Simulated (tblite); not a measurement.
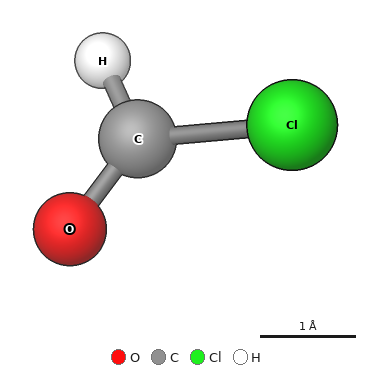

Starting structure of CHClO. The picture is a ball-and-stick view, seen at a tilt.

Theory: GFN2-xTB geometry optimisation, gas phase (tblite 0.8.0).

```xyz
4

O    -0.8760   -0.9367   -0.0047
C    -0.1476    0.0234   -0.0110
Cl    1.6129   -0.0987   -0.0039
H    -0.5791    1.0168   -0.0032
```

Q: Where does the relaxation end?

A: The energy falls by 0.085 eV in 10 geometry steps. The largest move after the best rigid fit is that of H4, 0.067 Å. Largest moves by element: H 0.067 Å, Cl 0.057 Å, C 0.037 Å, O 0.029 Å. Among the contacts that change: C2–Cl3 1.765 → 1.737 Å, O1–C2 1.205 → 1.180 Å, C2–H4 1.083 → 1.096 Å. Bond angles that change, for instance: O1–C2–H4 119.3° → 126.2°, Cl3–C2–H4 117.4° → 110.6°.

Final geometry:

```xyz
4

O    -0.8607   -0.9613   -0.0068
C    -0.1741   -0.0014   -0.0058
Cl    1.5616   -0.0727   -0.0051
H    -0.5166    1.0402   -0.0051
```

The end point in the same view:

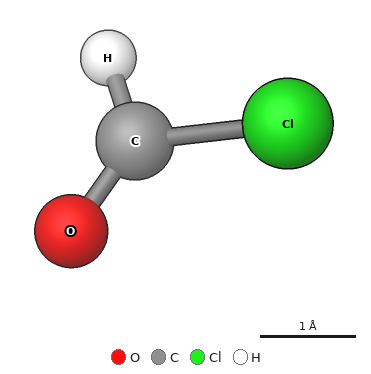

Timing: the GFN2-xTB geometry optimisation behind this (4 atoms in its input) took 0.04 s of wall time on one thread of Arm Neoverse N1, with a peak memory of 0.18 GiB. The host was shared, so the time is rough.
